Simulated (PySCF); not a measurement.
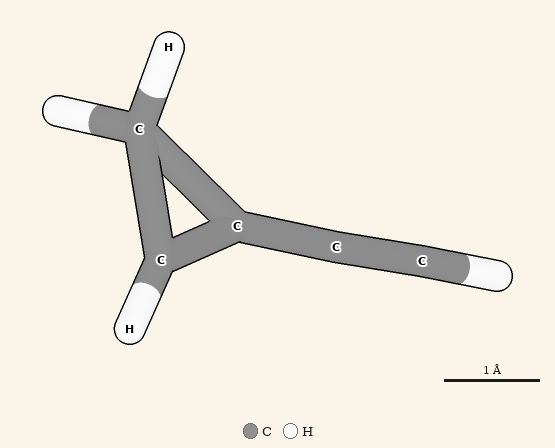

The structure as given in the input (stick view, seen at a tilt). Bond lengths as drawn: C–C 1.20 to 1.51 Å and C–H 1.05 to 1.09 Å.

## NMR shielding calculation of C₅H₄

System: C₅H₄, SMILES C#CC1=CC1.
Method: GIAO B97-2/cc-pVTZ NMR shielding, non-relativistic, gas phase (PySCF 2.14.0).

Some settings of this run were made unusual or wrong on purpose. The geometry comes from this level: GFN2-xTB.

**The input**
```
{"job": {"kind": "nmr", "xc": "B97-2", "basis": "cc-pVTZ", "pop": false, "grid": 0, "scf": {"max_cycle": 97}}, "charge": 0, "multiplicity": 1}
C      2.371355     0.880010    -0.057257
C      1.282717     0.374633     0.041889
C      0.019193    -0.162372     0.120902
C     -0.846661    -1.043192     0.550747
C     -1.406038     0.004416    -0.354702
H      3.329928     1.299244    -0.126645
H     -1.070378    -1.906469     1.125970
H     -2.011985     0.806514     0.054825
H     -1.654569    -0.246790    -1.380908
```

The first line tells a small driver script what to run in PySCF; the rest is the geometry in Å.

Machine: 1 CPU thread, shared host.

Launch command:
```bash
OMP_NUM_THREADS=1 python <driver script> task.json out
```

**Output**
```
final grid: 7912 points
cycle   1  E = -192.7464179664  dE =  8.527e-01  |g| = 3.540e-01  |ddm| = 6.870e+00
cycle   2  E = -192.7532295948  dE = -6.812e-03  |g| = 3.125e-01  |ddm| = 1.430e+00
cycle   3  E = -192.7778468498  dE = -2.462e-02  |g| = 6.007e-02  |ddm| = 7.432e-01
cycle   4  E = -192.7782559502  dE = -4.091e-04  |g| = 4.444e-02  |ddm| = 1.328e-01
cycle   5  E = -192.7787060851  dE = -4.501e-04  |g| = 1.003e-02  |ddm| = 6.210e-02
cycle   6  E = -192.7787275071  dE = -2.142e-05  |g| = 3.543e-03  |ddm| = 1.754e-02
cycle   7  E = -192.7787301920  dE = -2.685e-06  |g| = 1.428e-03  |ddm| = 6.465e-03
cycle   8  E = -192.7787307757  dE = -5.837e-07  |g| = 1.472e-04  |ddm| = 2.561e-03
cycle   9  E = -192.7787307824  dE = -6.740e-09  |g| = 3.552e-05  |ddm| = 3.280e-04
cycle  10  E = -192.7787307827  dE = -2.907e-10  |g| = 1.230e-05  |ddm| = 8.316e-05
converged SCF energy = -192.7787307827

GIAO shielding tensors (ppm)
atom      isotropic    diamagn.    paramagn.     s11        s22        s33       span
  0 C       90.053     264.881    -174.828     46.048     47.049    177.063    131.015
  1 C      114.840     249.082    -134.242     16.841     26.301    301.379    284.539
  2 C       81.609     242.570    -160.961    -49.548    109.500    184.873    234.421
  3 C       72.679     263.327    -190.648    -60.057     94.619    183.477    243.534
  4 C      176.339     249.892     -73.552    136.928    156.983    235.107     98.178
  5 H       28.164      32.447      -4.283     25.160     25.324     34.008      8.848
  6 H       24.631      31.775      -7.144     20.344     25.186     28.362      8.018
  7 H       30.394      29.951       0.443     25.607     27.156     38.419     12.812
  8 H       30.399      29.923       0.476     25.595     27.163     38.440     12.844
```

**Outcome**

| quantity | value |
| --- | --- |
| outcome | converged |
| total energy | −192.778731 hartree |
| HOMO | −6.68 eV |
| LUMO | −1.18 eV |
| dipole moment | 0.35 D |
| isotropic shielding, C | 72.7 to 176.3 ppm |
| isotropic shielding, H | 24.6 to 30.4 ppm |
| wall time | 7 s |
| peak memory | 0.73 GiB |

**What went wrong**

Some settings of this run were drawn to be unusual or wrong; see grid = 0. It converged; results that depend on the unusual settings are not reference values.

Hardware used: one thread of AMD EPYC 9R14. The machine was shared with other jobs.
